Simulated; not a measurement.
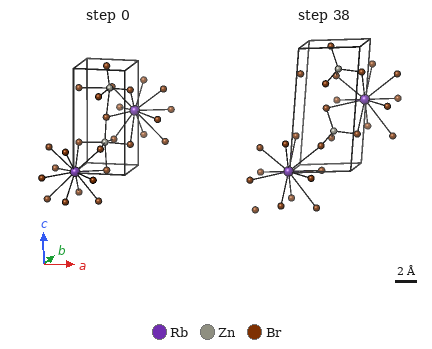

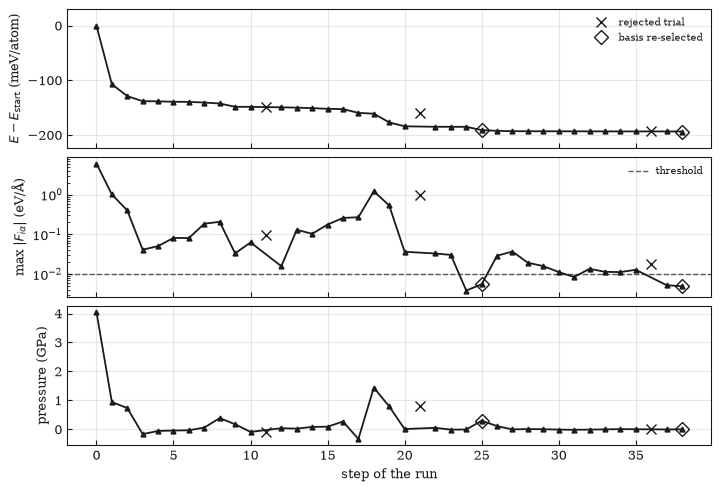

First and last geometry of a relaxation of crystalline RbZnBr3 (built on the KZnF3-221 type type), with the history of the run. Style: ball-and-stick. Shown: the cell of the calculation, slightly off an axis.

Case: shaken.

The calculation used an electronic-structure code, DFT, PBEsol, plane waves, PAW. Settings: plane-wave cutoff 420 eV; k-point mesh 4 × 4 × 2; occupations fermi dirac; smearing width 0.05 eV; no spin polarisation; cell and atoms relaxed; force threshold 0.01 eV/Å; at most 120 steps.

Read the history and describe the run.

Answer. It converged. Over 33 accepted moves (38 points after the start) the energy falls by 193 meV per atom. The largest force component goes from 6.1 to 0.005 eV/Å. The pressure goes from 4.05 to 0.00 GPa. The line search rejected the trial steps at points 11, 21, 36 of the run, counted from 0. The SCF was repeated twice at an unchanged geometry on a basis and grid sized afresh for the cell, which shifted the energy by 5.9 meV per atom at most. The atom that moves furthest relative to the cell is a Zn atom (0.98 Å along [3 0 1]). Largest moves by element: Zn 0.98 Å, Br 0.61 Å, Rb 0.35 Å. The drawn cell changes as follows: a 5.152 → 6.168 Å (+19.7 %), b 5.217 → 4.158 Å (−20.3 %), c 10.370 → 12.412 Å (+19.7 %), β 89.8° → 81.2°, γ 89.2° → 90.0°; the volume changes by +12.9 %. Near-neighbour distances that change, for instance: Br–Rb 3.666 → 5.195 Å, Br–Zn 2.736 → 4.143 Å, Br–Zn 2.590 → 3.846 Å, Br–Zn 2.913 → 4.139 Å. Near contacts open, among them: Br–Rb (3.67 → 5.20 Å), Br–Zn (2.59 → 3.85 Å), Br–Zn (2.74 → 4.14 Å), Br–Zn (2.91 → 4.14 Å). Bond angles that change, for instance: Zn–Br–Zn 166.5° → 114.4°, Br–Zn–Br 166.5° → 114.4°, Br–Zn–Br 154.6° → 114.4°. The space group (tolerance 0.01 Å) goes from P1 (No. 1) to Pm (No. 6). Cost: 8.4 min on 2 threads of Arm Neoverse V1, on a shared host, peak memory 0.66 GiB.
